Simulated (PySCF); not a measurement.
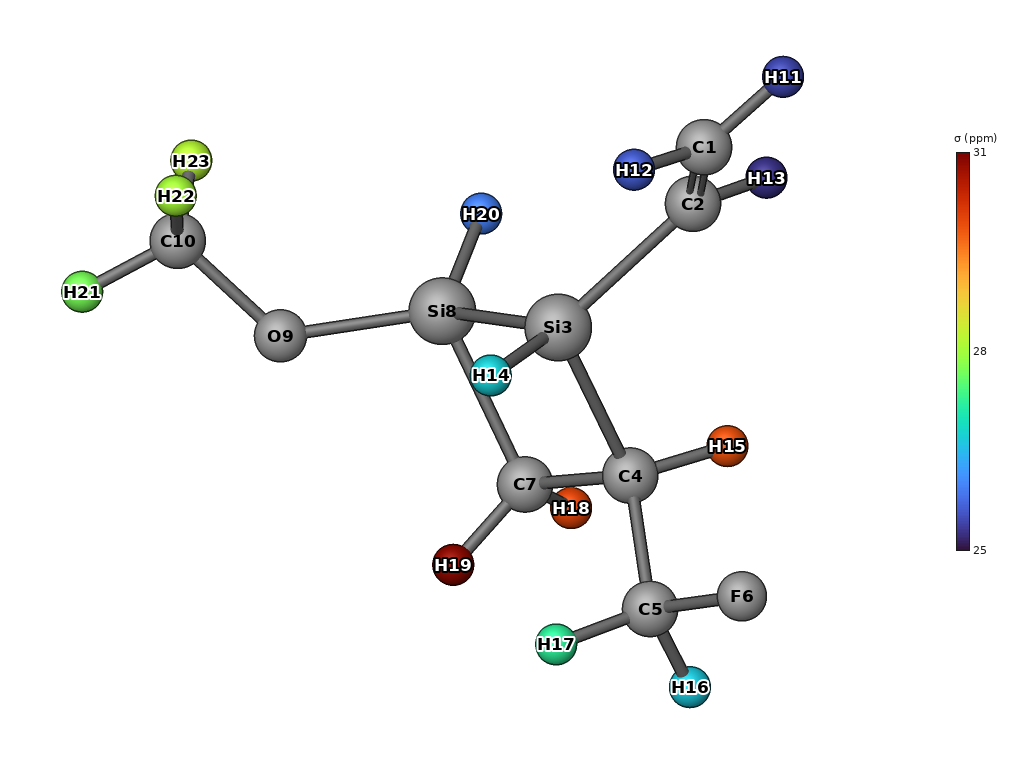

Atoms are coloured by their isotropic NMR shieldings (H only, the others grey). The geometry was computed by an optimisation with GFN2-xTB. No frequency run is at hand to confirm it as a minimum. Properties computed with GIAO PBE0/pcSseg-1 NMR shielding, non-relativistic, gas phase (PySCF 2.14.0).

Which H atom is the most shielded (lowest chemical shift)?

H19 (30.82 ppm).

Which H atom is the least shielded (highest chemical shift)?

H13 (25.28 ppm).

How wide is the range of H shifts?

5.54 ppm.

Give the isotropic NMR shieldings of the H atoms atom by atom.

| atom | σ (ppm) |
| --- | --- |
| H11 | 25.47 |
| H12 | 25.64 |
| H13 | 25.28 |
| H14 | 26.73 |
| H15 | 29.86 |
| H16 | 26.64 |
| H17 | 27.23 |
| H18 | 29.99 |
| H19 | 30.82 |
| H20 | 25.98 |
| H21 | 27.72 |
| H22 | 28.03 |
| H23 | 28.18 |

The geometry is semi-empirical. Around Si such bond lengths and angles can be off by a tenth of an ångström or more and by several degrees, and values that hang on the shape move with them.

The PBE0/pcSseg-1 NMR shielding run behind this (23 atoms in its input) took 2.5 min (wall time) on one thread of Arm Neoverse N1, with a peak memory of 1.2 GiB. The host was shared, so the time is rough.
